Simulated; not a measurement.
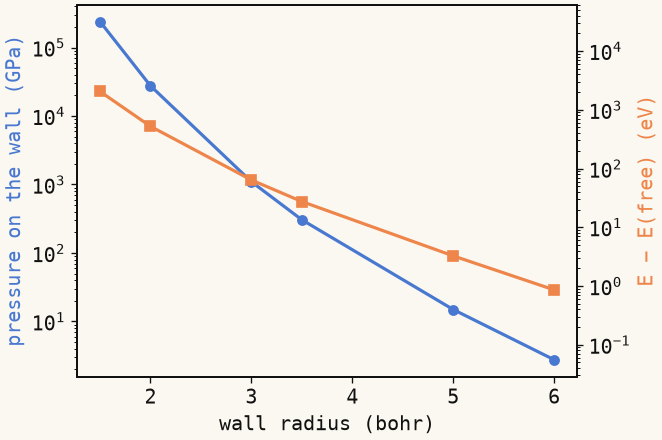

System: the Lr⁺ ion, configuration [Rn] 5f14 7s2. It is put inside a hard spherical wall of varying radius. Theory: scalar-relativistic Kohn-Sham, PBE, spin-polarised, spherical densities, finite nucleus (computed with the in-house radial solver). The plot shows the pressure on the wall (left axis) and the energy above the free species (right axis).

Question: How do pressure and energy grow as the wall closes in?

Answer: The pressure grows from 2.8 GPa at 6 bohr through 300 GPa at 3.5 bohr to 240000 GPa at 1.5 bohr, and the energy above the free species from 0.860 eV through 27.4 eV to 2046 eV. The pressure is −dE/dV with V = 4πR³/3.

Timing: 8 timed runs behind this took 0.33 to 0.42 s of wall time each (median 0.38 s), on one thread (processor not recorded).
